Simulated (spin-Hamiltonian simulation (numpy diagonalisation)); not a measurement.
# EPR of V³⁺ as the crystal turns

Each point is a computed resonance of V³⁺ at 94 GHz for one direction of the field in the xy plane. Spin S = 1; g = 1.9320, 1.9427 and 1.9582 along x, y and z; D = −10400 MHz; E = −1200 MHz. Nuclei are left out.

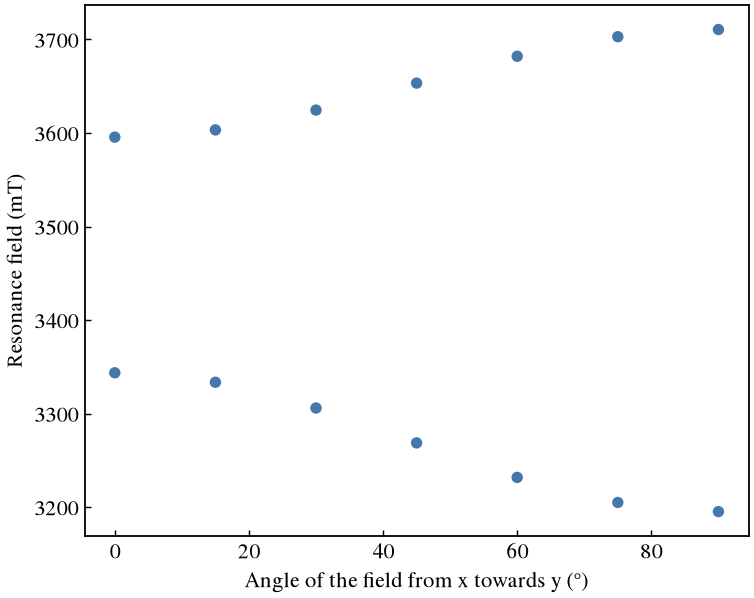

A spin of 1 has two allowed transitions in a strong field. With the field along x the lines run from 3343.6 to 3595.5 mT.
